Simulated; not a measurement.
# Sb: a trial structure relaxed

Aim: relax a trial structure of Sb and see where it ends.

Computed with an electronic-structure code (DFT PBE, scalar-relativistic, plane waves, PAW, unless a step's input says otherwise).

## (1) The structure to begin with

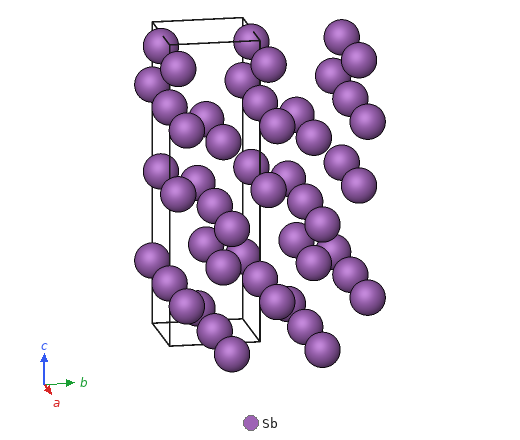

Start, viewed slightly off an axis; antimony purple. 2×2×1 cells are drawn. Atoms on the faces are drawn again on the opposite ones. The cell drawn here is the conventional one.

Structure file:

```cif
data_structure
_symmetry_space_group_name_H-M 'I4_1/amd:1'
_symmetry_Int_Tables_number 141
_cell_length_a 3.8838
_cell_length_b 3.8838
_cell_length_c 13.1422
_cell_angle_alpha 90.000
_cell_angle_beta 90.000
_cell_angle_gamma 90.000
_cell_volume 198.24
loop_
_atom_site_label
_atom_site_type_symbol
_atom_site_symmetry_multiplicity
_atom_site_Wyckoff_symbol
_atom_site_fract_x
_atom_site_fract_y
_atom_site_fract_z
_atom_site_occupancy
Sb1 Sb 8 e 0.50000 0.50000 0.29200 1
```

The cell is invented: 6-connected net of one element (I4_1/amd, No. 141). Lengths come from tabulated atomic sizes and are only a guess.

## (2) The guess as it stands, on a coarse mesh

input.yaml

```yaml
crystal:
  lattice:
    - [-1.94191088, 1.94191088, 6.57111565]
    - [1.94191088, -1.94191088, 6.57111565]
    - [1.94191088, 1.94191088, -6.57111565]
  atoms:
    - { symbol: Sb, position: [0.792, 0.792, 0.0] }
    - { symbol: Sb, position: [0.542, 0.042, 0.5] }
    - { symbol: Sb, position: [0.208, 0.208, 0.0] }
    - { symbol: Sb, position: [0.958, 0.458, 0.5] }
basis:
  ecutwfc: 420
kpoints:
  mp_grid: { grid: [6, 6, 6] }
hamiltonian:
  xc: pbe
scf:
  occupations: { method: gaussian, width: 0.1 }
  lower_state_search: "off"
output:
  forces: true
  stress: true
  eigenvalues: true
```

Launch:

```sh
$ dft run input.yaml --threads 1 --pin off --max-ram 2560MiB --backend cpu --events-out ev --progress --plain --runs-dir out
```

Standard output, cut to the lines that bear on the results:

```text
Warning: RAYON_NUM_THREADS=1 ignored (pool sized by the plan → 1); use --threads N
[...]
Pseudopotentials: kind: paw
Pseudopotential: Sb, paw, valence charge 15, recommended cutoff 420 eV (normal), Sb.paw
Functional definition: PBE
[...]
Crystal: 4 atoms, lattice volume = 99.119 Å³
Basis set: ecut = 420 eV, 1929 PW (Γ), FFT grids on a1+a3, a2+a3, a3, exchange–correlation on 54×54×96 points (8 copies of the dense FFT grid, shifted against one another)
Bands: 36, of which v1, the nominal top of the filled ones, is band 30 counted from 1 (29 counted from 0)
Symmetry: 16 space group operations
Space group: I41/amd (ITA 141), of the structure as read, at distance tolerance 4.6e-5 Å
k-points: 30 of 216
[...]
SCF converged after 7 iterations
Free energy (F): -25936.264960 eV
[...]
E sigma→0 (E₀):  -25936.260876 eV
Entropy (-TS):   -0.008167 eV (-2.042 meV/atom)
Fermi energy:    13.046536 eV
[...]
--- Forces (eV/Å), atoms counted from 1 ---
  atom   1  Sb     0.00000000     0.00000000    -0.21539465
  atom   2  Sb    -0.00000000    -0.00000000    -0.21539465
  atom   3  Sb     0.00000000    -0.00000000     0.21539465
  atom   4  Sb    -0.00000000     0.00000000     0.21539465
[...]
--- Stress (GPa, compression-positive) ---
       15.023980       0.000000       0.000000
        0.000000      15.023980       0.000000
        0.000000      -0.000000      17.475364
  P = ⅓ Tr σ = 15.8411 GPa (158.411 kbar)
--- Band table (eV; the first three rows and the last of 30) ---
[...]
```

Wall time 9.7 s (1 thread of Intel Xeon at 2.50GHz (Skylake/Cascade Lake), shared host); peak memory 0.39 GiB.

From the probe: pressure 15.8 GPa, largest force 0.22 eV/Å, gap on this mesh none (metal). A cheap, loose relaxation comes first.

## (3) A loose first relaxation

Changes to input.yaml since step 2:

```diff
@@ -23 +23,6 @@
   eigenvalues: true
+relax:
+  adjacent_minimum: "off"
+  f_tol: 0.04
+  max_steps: 70
+  cell: { stress_tol: 0.4 }
```

Launch:

```sh
$ dft run input.yaml --threads 1 --pin off --max-ram 2560MiB --backend cpu --events-out ev --progress --plain --runs-dir out
```

Standard output:

```text
Warning: RAYON_NUM_THREADS=1 ignored (pool sized by the plan → 1); use --threads N
basis.fft_grid_basis auto: the FFT boxes are laid along the combinations [[1, 0, 1], [0, 1, 1], [0, 0, 1]] of the cell's own vectors, 3.884, 3.884 and 7.122 Å long. The dense box has 27×27×48 points. Along the cell's own vectors, as sized, it would have 48×48×48, 3.16 times as many. Of the 16 symmetry operations that the crystal satisfies within crystal.symmetry.tolerance (time reversal apart; of a slab, those that keep its plane) the dense box along the cell's own vectors carries 16, and the one as laid loses 14 of those. basis.fft_grid_basis: typed keeps the cell's own vectors: state it where this run's energies or levels are differenced outside the engine with another run's, or held beside a run that keeps those vectors.
Engine: dft, x86_64-unknown-linux-gnu
[... 3 set-up lines as earlier in the session ...]
  parameter kappa = 0.804
  parameter beta = 0.06672455060314922
  exchange = pbe_x(kappa = kappa, mu = beta*pi^2/3)
  correlation = pbe_c(beta = beta)
Crystal: 4 atoms, lattice volume = 99.119 Å³
Basis set: ecut = 420 eV, 1929 PW (Γ), FFT grids on a1+a3, a2+a3, a3, exchange–correlation on 54×54×96 points (8 copies of the dense FFT grid, shifted against one another)
Bands: 36, of which v1, the nominal top of the filled ones, is band 30 counted from 1 (29 counted from 0)
[... 2 set-up lines as earlier in the session ...]
k-points: 30 of 216
Non-local potential: Sb, projectors of the file, l = 0: 2, l = 1: 2, l = 2: 2, l = 3: 2
PAW form: soft (Blöchl's): semilocal exchange-correlation on the pseudo side does not see the compensation charge
PAW one-centre angular grid: Sb, 590 points (default); XC on 64 Gauss nodes
Initial density: superposition of atomic densities (neutral atoms: chi_scale 0, normalization atom), corrected by the library's trained network
Initial wavefunctions: pseudopotential atomic-orbital guess
Functional: x = pbe(κ = 0.804, μ = 0.2195149727645171), c = pbe(β = 0.06672455060314922)
SCF iter   1: F=—  HF=-25936.265950 eV  |F-HF|=—  |Δ(HF+E_count)|=         —  Δρ=2.50e-3  dr2=4.39e-3  ethr=1.77e-3  ⟨swp⟩=6.8  Hψ=4492  notcnv=0
preconditioner: auto → Kerker (q_TF=auto, 2.509 Å⁻¹)  [metal: Δε(μ)=0.066 eV  Ē_g=8.548 eV  σ=0.100 eV  W_gap=0.34  n_scr=32 (ndim 8)  ℏωp=16.7 eV  f_vac=0.000  D(μ)=1.62/eV (n_scr^D=10)]
SCF iter   2: F=—  HF=-25936.264127 eV  |F-HF|=—  |Δ(HF+E_count)|=   1.82e-3  Δρ=1.57e-3  dr2=1.85e-3  ethr=7.32e-6  ⟨swp⟩=2.0  Hψ=2218  notcnv=0
SCF iter   3: F=—  HF=-25936.265049 eV  |F-HF|=—  |Δ(HF+E_count)|=   9.22e-4  Δρ=5.47e-4  dr2=2.45e-4  ethr=3.08e-6  ⟨swp⟩=2.6  Hψ=1962  notcnv=0
SCF iter   4: F=—  HF=-25936.264988 eV  |F-HF|=—  |Δ(HF+E_count)|=   6.13e-5  Δρ=2.69e-4  dr2=5.26e-5  ethr=4.09e-7  ⟨swp⟩=2.1  Hψ=1403  notcnv=0
SCF iter   5: F=—  HF=-25936.264959 eV  |F-HF|=—  |Δ(HF+E_count)|=   2.88e-5  Δρ=4.32e-5  dr2=2.51e-6  ethr=8.77e-8  ⟨swp⟩=2.0  Hψ=1945  notcnv=0
SCF iter   6: F=—  HF=-25936.264960 eV  |F-HF|=—  |Δ(HF+E_count)|=   5.85e-7  Δρ=2.64e-5  dr2=4.08e-7  ethr=4.18e-9  ⟨swp⟩=2.2  Hψ=1495  notcnv=0
SCF iter   7: F=-25936.264960 eV  HF=-25936.264960 eV  |F-HF|=4.37e-8  |Δ(HF+E_count)|=   1.57e-7  Δρ=7.91e-6  dr2=4.79e-8  ethr=1.67e-10  ⟨swp⟩=8.2  Hψ=4095  notcnv=0
SCF 1 converged in 7 iterations: F = -25936.264960 eV  dr2 = 4.79e-8
relax step   1: F+E_penalty+E_count = -25936.26495971 eV  Δ(F+E_penalty+E_count) = +0.000e0 eV  max|allowed force component| = 2.154e-1 eV/Å  Δτ_max = 0.0000 Å  P = +15.841 GPa  Ω = 99.119 Å³  (7 SCF iters, dr2 threshold 1.00e-7 eV, accepted)
Crystal: 4 atoms, lattice volume = 112.642 Å³
Basis set: ecut = 420 eV, 2227 PW (Γ), FFT grids on a1+a3, a2+a3, a3, exchange–correlation on 54×54×96 points (8 copies of the dense FFT grid, shifted against one another)
Initial density: handed on by an earlier stage of this run
Initial wavefunctions: those handed on with the density
iter 1 solved again at ethr=1.19e-5 eV; its pass at ethr=3.10e-3 eV (dr2=7.15e-3 eV) is discarded
SCF iter   1: F=—  HF=-25937.057277 eV  |F-HF|=—  |Δ(HF+E_count)|=         —  Δρ=2.58e-3  dr2=7.11e-3  ethr=1.19e-5  ⟨swp⟩=2.0  Hψ=6933  notcnv=0
preconditioner: auto → Kerker (q_TF=auto, 2.456 Å⁻¹)  [metal: Δε(μ)=0.043 eV  Ē_g=7.859 eV  σ=0.100 eV  W_gap=0.24  n_scr=32 (ndim 8)  ℏωp=15.6 eV  f_vac=0.000  D(μ)=1.65/eV (n_scr^D=10)]
SCF iter   2: F=—  HF=-25937.058345 eV  |F-HF|=—  |Δ(HF+E_count)|=   1.07e-3  Δρ=1.74e-3  dr2=3.76e-3  ethr=1.18e-5  ⟨swp⟩=1.0  Hψ=1080  notcnv=0
SCF iter   3: F=—  HF=-25937.058841 eV  |F-HF|=—  |Δ(HF+E_count)|=   4.96e-4  Δρ=3.01e-4  dr2=1.99e-4  ethr=6.27e-6  ⟨swp⟩=1.0  Hψ=1081  notcnv=0
SCF iter   4: F=—  HF=-25937.058895 eV  |F-HF|=—  |Δ(HF+E_count)|=   5.44e-5  Δρ=9.68e-5  dr2=1.22e-5  ethr=3.32e-7  ⟨swp⟩=2.0  Hψ=1380  notcnv=0
SCF iter   5: F=—  HF=-25937.058901 eV  |F-HF|=—  |Δ(HF+E_count)|=   6.00e-6  Δρ=3.56e-5  dr2=2.04e-6  ethr=2.04e-8  ⟨swp⟩=3.0  Hψ=2036  notcnv=0
SCF iter   6: F=-25937.058902 eV  HF=-25937.058902 eV  |F-HF|=1.05e-8  |Δ(HF+E_count)|=   6.51e-7  Δρ=7.92e-6  dr2=1.24e-7  ethr=6.67e-10  ⟨swp⟩=7.0  Hψ=4501  notcnv=0
SCF 2 converged in 6 iterations: F = -25937.058902 eV  dr2 = 1.24e-7
relax step   2: F+E_penalty+E_count = -25937.05890172 eV  Δ(F+E_penalty+E_count) = -7.939e-1 eV  max|allowed force component| = 8.002e-3 eV/Å  Δτ_max = 0.0130 Å  P = +3.980 GPa  Ω = 112.642 Å³  energy of the carried Pulay correction = -3.568e-3 eV  (6 SCF iters, dr2 threshold 4.00e-7 eV, accepted)
Crystal: 4 atoms, lattice volume = 118.017 Å³
Basis set: ecut = 420 eV, 2301 PW (Γ), FFT grids on a1+a3, a2+a3, a3, exchange–correlation on 54×54×96 points (8 copies of the dense FFT grid, shifted against one another)
iter 1 solved again at ethr=1.69e-6 eV; its pass at ethr=3.10e-3 eV (dr2=1.01e-3 eV) is discarded
SCF iter   1: F=—  HF=-25937.182301 eV  |F-HF|=—  |Δ(HF+E_count)|=         —  Δρ=1.06e-3  dr2=1.05e-3  ethr=1.69e-6  ⟨swp⟩=2.2  Hψ=6901  notcnv=0
preconditioner: auto → Kerker (q_TF=auto, 2.437 Å⁻¹)  [metal: Δε(μ)=0.065 eV  Ē_g=7.655 eV  σ=0.100 eV  W_gap=0.33  n_scr=32 (ndim 8)  ℏωp=15.3 eV  f_vac=0.000  D(μ)=2.50/eV (n_scr^D=12)]
SCF iter   2: F=—  HF=-25937.182411 eV  |F-HF|=—  |Δ(HF+E_count)|=   1.10e-4  Δρ=6.78e-4  dr2=4.79e-4  ethr=1.69e-6  ⟨swp⟩=1.0  Hψ=1080  notcnv=0
SCF iter   3: F=—  HF=-25937.182504 eV  |F-HF|=—  |Δ(HF+E_count)|=   9.31e-5  Δρ=9.83e-5  dr2=1.56e-5  ethr=7.99e-7  ⟨swp⟩=1.7  Hψ=1245  notcnv=0
SCF iter   4: F=—  HF=-25937.182509 eV  |F-HF|=—  |Δ(HF+E_count)|=   4.94e-6  Δρ=2.99e-5  dr2=9.86e-7  ethr=2.61e-8  ⟨swp⟩=2.0  Hψ=1357  notcnv=0
SCF iter   5: F=-25937.182509 eV  HF=-25937.182509 eV  |F-HF|=2.17e-8  |Δ(HF+E_count)|=   5.65e-7  Δρ=7.92e-6  dr2=7.93e-8  ethr=6.67e-10  ⟨swp⟩=6.2  Hψ=4396  notcnv=0
SCF 3 converged in 5 iterations: F = -25937.182509 eV  dr2 = 7.93e-8
relax step   3: F+E_penalty+E_count = -25937.18250919 eV  Δ(F+E_penalty+E_count) = -1.236e-1 eV  max|allowed force component| = 5.208e-2 eV/Å  Δτ_max = 0.0205 Å  P = +1.161 GPa  Ω = 118.017 Å³  energy of the carried Pulay correction = -4.864e-3 eV  (5 SCF iters, dr2 threshold 4.00e-7 eV, accepted)
[... 10 lines left out ...]
relax step   4: F+E_penalty+E_count = -25937.20620350 eV  Δ(F+E_penalty+E_count) = -2.369e-2 eV  max|allowed force component| = 9.237e-2 eV/Å  Δτ_max = 0.0114 Å  P = +0.116 GPa  Ω = 120.540 Å³  energy of the carried Pulay correction = -5.450e-3 eV  (5 SCF iters, dr2 threshold 4.00e-7 eV, accepted)
[... 9 lines left out ...]
relax step   5: F+E_penalty+E_count = -25937.21042699 eV  Δ(F+E_penalty+E_count) = -4.223e-3 eV  max|allowed force component| = 4.675e-2 eV/Å  Δτ_max = 0.0085 Å  P = -0.077 GPa  Ω = 121.101 Å³  energy of the carried Pulay correction = -5.579e-3 eV  (4 SCF iters, dr2 threshold 4.00e-7 eV, accepted)
[... 8 lines left out ...]
relax step   6: F+E_penalty+E_count = -25937.21130964 eV  Δ(F+E_penalty+E_count) = -8.827e-4 eV  max|allowed force component| = 6.172e-3 eV/Å  Δτ_max = 0.0094 Å  P = -0.030 GPa  Ω = 121.106 Å³  energy of the carried Pulay correction = -5.580e-3 eV  (4 SCF iters, dr2 threshold 1.37e-7 eV, accepted)
[... 10 lines left out ...]
relax step   7: F+E_penalty+E_count = -25937.22650082 eV  Δ(F+E_penalty+E_count) = -1.519e-2 eV  max|allowed force component| = 5.312e-3 eV/Å  Δτ_max = 0.0000 Å  P = +0.207 GPa  Ω = 121.106 Å³  stress off target by 5.64e-1 GPa  SCF on the basis re-selected at this cell (its energy is not comparable with the rows above)  (5 SCF iters)
[... 10 lines left out ...]
relax step   8: F+E_penalty+E_count = -25937.22900945 eV  Δ(F+E_penalty+E_count) = -2.509e-3 eV  max|allowed force component| = 9.444e-3 eV/Å  Δτ_max = 0.0022 Å  P = +0.110 GPa  Ω = 121.648 Å³  energy of the carried Pulay correction = -1.158e-4 eV  (4 SCF iters, dr2 threshold 4.00e-7 eV, accepted)
Basis set: ecut = 420 eV, 2405 PW (Γ), FFT grids on a1+a3, a2+a3, a3, exchange–correlation on 54×54×120 points (8 copies of the dense FFT grid, shifted against one another)
iter 1 solved again at ethr=5.11e-7 eV; its pass at ethr=3.10e-3 eV (dr2=3.07e-4 eV) is discarded
SCF iter   1: F=—  HF=-25937.229114 eV  |F-HF|=—  |Δ(HF+E_count)|=         —  Δρ=1.68e-5  dr2=2.99e-7  ethr=5.11e-7  ⟨swp⟩=3.0  Hψ=6886  notcnv=0
eigensolver tolerance schedule: the retry pair's looser diagonalisation over-reported the residual by 1024.56 of it (diagonalisation noise at 0.20 of the residual, at the tolerance the schedule requests for it); recorded, not acted on — ethr = c·dr2/N_el stays at c = 1.0e-1
SCF iter   2: F=—  HF=-25937.229117 eV  |F-HF|=—  |Δ(HF+E_count)|=   3.40e-6  Δρ=9.94e-6  dr2=1.34e-7  ethr=4.99e-10  ⟨swp⟩=2.6  Hψ=2048  notcnv=0
SCF iter   3: F=—  HF=-25937.229117 eV  |F-HF|=—  |Δ(HF+E_count)|=   5.71e-8  Δρ=2.72e-6  dr2=1.97e-8  ethr=2.24e-10  ⟨swp⟩=2.0  Hψ=1382  notcnv=0
SCF iter   4: F=—  HF=-25937.229117 eV  |F-HF|=—  |Δ(HF+E_count)|=   1.95e-9  Δρ=1.39e-6  dr2=3.05e-9  ethr=3.29e-11  ⟨swp⟩=2.0  Hψ=1317  notcnv=0
SCF iter   5: F=-25937.229117 eV  HF=-25937.229117 eV  |F-HF|=5.09e-11  |Δ(HF+E_count)|=  7.57e-10  Δρ=4.43e-7  dr2=3.03e-10  ethr=4.27e-12  ⟨swp⟩=5.1  Hψ=3664  notcnv=0
SCF 9 converged in 5 iterations: F = -25937.229117 eV  dr2 = 3.03e-10
relax step   9: F+E_penalty+E_count = -25937.22911727 eV  Δ(F+E_penalty+E_count) = -1.078e-4 eV  max|allowed force component| = 9.479e-3 eV/Å  Δτ_max = 0.0000 Å  P = +0.109 GPa  Ω = 121.648 Å³  stress off target by 1.19e-1 GPa  SCF on the basis re-selected at this cell (its energy is not comparable with the rows above)  (5 SCF iters)
basis re-selected at this cell: Δ(F+E_penalty+E_count) = -1.078e-4 eV, ΔP = -0.001 GPa vs the last step (what re-selecting the basis moved, of the pressure what is left beyond the Pulay correction that the steps carried, after the strain that the cell walked since its last selection, with what the two solves' SCF thresholds leave and, on support functions, any second-order correction that the steps lacked; it is no measure of the basis error at this ecutwfc). The dense FFT grid was sized anew with the basis: this SCF ran on 27×27×60 points, the steps before it on 27×27×54, so part of this shift can come from that change (see relax.cell in the input reference). This SCF's stress stands 1.19e-1 GPa from its target on what of the cell is left free (relax.cell.stress_tol is 4.00e-1 GPa) and its largest allowed force component is 9.48e-3 eV/Å (relax.f_tol is 4.00e-2 eV/Å): within both
SCF converged after 5 iterations
Free energy (F): -25937.229117 eV
Harris-Foulkes:  -25937.229117 eV  (|F-HF|=5.09e-11)
Internal energy: -25937.216177 eV  (E = F + TS)
E sigma→0 (E₀):  -25937.222647 eV
Entropy (-TS):   -0.012940 eV (-3.235 meV/atom)
Fermi energy:    9.692538 eV
--- Per-component energies (eV) ---
  E_band       = -682.331843
  E_kinetic    = 825.617249
  E_local      = -6373.398854  (includes V_loc(G=0)·N_el)
  E_nonlocal   = 1447.176008
  E_hartree    = 2888.298879
  E_xc         = -553.012784
  E_vxc        = -383.912446  (∫ρ·V_xc dr)
  E_paw        = -18299.529025  (= ΣΔE_a)
  E_vpaw       = -1974.411183  (= ΣTr[D̂ρ^β])
  E_aug_tail   = -0.000006  (compensation charges beyond the density's cutoff)
  E_ewald      = -5872.367644
  E_smearing   = -0.012940  (= −TS)
  E_closure    = 0.000000  (closes the sum)
  Σ components = -25937.229117   (vs F -25937.229117, Δ=0.00e0)
--- Forces (eV/Å), atoms counted from 1 ---
  atom   1  Sb     0.00000000     0.00000000    -0.00947886
  atom   2  Sb     0.00000000     0.00000000    -0.00947886
  atom   3  Sb    -0.00000000     0.00000000     0.00947886
  atom   4  Sb     0.00000000    -0.00000000     0.00947886
  max |Σ_I F_I| component: 1.73e-18 eV/Å
--- Stress (GPa, compression-positive) ---
        0.119079       0.000000       0.000000
        0.000000       0.119079       0.000000
        0.000000       0.000000       0.089533
  P = ⅓ Tr σ = 0.1092 GPa (1.092 kbar)
--- Band table (eV; the first three rows and the last of 30) ---
  k-point 0: bands = ["-19.4436", "-19.4325", "-19.4180", "-19.4095", "-19.4037", "-19.4037", "-19.3746", "-19.3746", "-19.3735", "-19.3713", "-19.3475", "-19.3444", "-19.3396", "-19.3396", "-19.3256", "-19.3233", "-19.3081", "-19.3081", "-19.2900", "-19.2794", "-2.5979", "-1.0808", "1.0657", "4.5508", "7.7929", "7.7929", "7.9769", "7.9769", "8.1208", "8.2102", "11.0820", "11.3125", "13.0365", "13.0365", "13.3464", "13.7262"]
  k-point 1: bands = ["-19.4426", "-19.4351", "-19.4195", "-19.4090", "-19.4052", "-19.3873", "-19.3844", "-19.3708", "-19.3617", "-19.3591", "-19.3584", "-19.3569", "-19.3440", "-19.3341", "-19.3288", "-19.3280", "-19.3136", "-19.2953", "-19.2881", "-19.2787", "-2.1043", "-0.5938", "1.1459", "3.2812", "6.0833", "6.5280", "6.6127", "8.7479", "9.2791", "9.8756", "11.2124", "11.2633", "11.7427", "12.6839", "12.8944", "13.0916"]
  k-point 2: bands = ["-19.4239", "-19.4235", "-19.4152", "-19.3948", "-19.3866", "-19.3819", "-19.3728", "-19.3715", "-19.3692", "-19.3593", "-19.3582", "-19.3523", "-19.3471", "-19.3379", "-19.3364", "-19.3272", "-19.3269", "-19.3025", "-19.2996", "-19.2961", "-0.6898", "0.6992", "1.1182", "1.8499", "5.0438", "5.3441", "6.1083", "6.8224", "8.0560", "9.2925", "9.8273", "10.8123", "11.0981", "11.5453", "12.3940", "14.6506"]
  k-point 29: bands = ["-19.4383", "-19.4383", "-19.4157", "-19.4157", "-19.4054", "-19.4054", "-19.3620", "-19.3620", "-19.3603", "-19.3603", "-19.3567", "-19.3567", "-19.3564", "-19.3564", "-19.3224", "-19.3224", "-19.3036", "-19.3036", "-19.2845", "-19.2845", "-2.0548", "-2.0548", "2.8724", "2.8724", "7.3308", "7.3308", "8.1540", "8.1540", "8.7671", "8.7671", "11.5926", "11.5926", "11.6888", "11.6888", "13.1784", "13.1784"]
--- Relaxed structure (7 steps of the walk, 7 accepted, 2 SCFs on fresh bases) ---
  F+E_penalty+E_count = -25937.22911727 eV   max|allowed force component| = 9.479e-3 eV/Å   (the final SCF, on the basis selected at the relaxed cell)
  cell:  # Å, volume = 121.6477 Å³
    - [-2.0007572853795894, 2.0007572853795894, 7.597229543797271]
    - [2.0007572853795894, -2.0007572853795894, 7.597229543797271]
    - [2.0007572853795894, 2.0007572853795894, -7.597229543797271]
  atoms:
    - { symbol: Sb, position: [0.7922482167290353, 0.7922482167290353, -2.3326899131637886e-34] }
    - { symbol: Sb, position: [0.5422482167290354, 0.04224821672903542, 0.5] }
    - { symbol: Sb, position: [0.2077517832709646, 0.2077517832709646, 2.736371102618697e-34] }
    - { symbol: Sb, position: [0.9577517832709646, 0.4577517832709646, 0.5] }
```

Wall time 96 s (1 thread of Intel Xeon at 2.50GHz (Skylake/Cascade Lake), shared host); peak memory 0.45 GiB.

Step by step:

| step | energy from step 1 (eV/cell) | largest force component (eV/Å) | pressure (GPa) | volume (Å³) |
| --- | --- | --- | --- | --- |
| 1 | 0.0000 | 0.2154 | 15.84 | 99.12 |
| 2 | -0.7939 | 0.0080 | 3.98 | 112.64 |
| 3 | -0.9175 | 0.0521 | 1.16 | 118.02 |
| 4 | -0.9412 | 0.0924 | 0.12 | 120.54 |
| 5 | -0.9455 | 0.0467 | -0.08 | 121.10 |
| 6 | -0.9463 | 0.0062 | -0.03 | 121.11 |
| 7 | -0.9615 | 0.0053 | 0.21 | 121.11 |
| 8 | -0.9640 | 0.0094 | 0.11 | 121.65 |
| 9 | -0.9642 | 0.0095 | 0.11 | 121.65 |

Step 1 is the start. Steps 7, 9 each repeat the geometry before them on a plane-wave basis chosen anew, so the energy can jump there without any move.

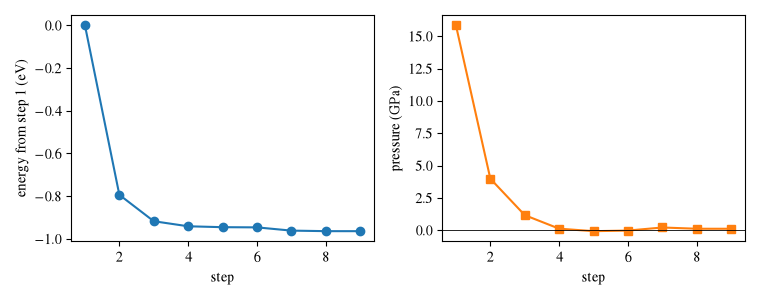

Energy and pressure along the relaxation.

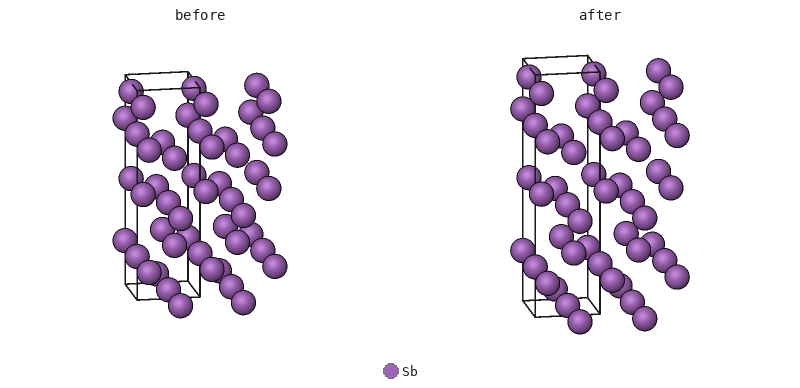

The structure before (left) and after (right) the relaxation, drawn at the same scale.

Lengths and angles in the start's conventional setting:

|  | before | after | change |
| --- | --- | --- | --- |
| a (Å) | 3.884 | 4.002 | +3.0 % |
| b (Å) | 3.884 | 4.002 | +3.0 % |
| c (Å) | 13.142 | 15.194 | +15.6 % |
| volume (Å³/atom) | 24.78 | 30.41 | +22.7 % |
| shortest distance (Å) | 2.921 | 3.107 | +6.4 % |
| space group (0.01 Å) | I4_1/amd | I4_1/amd | same |

Forces and stress were held to the start's 16 operations: a distortion of lower symmetry was not tested.

(Continued in part 2 of 3.)
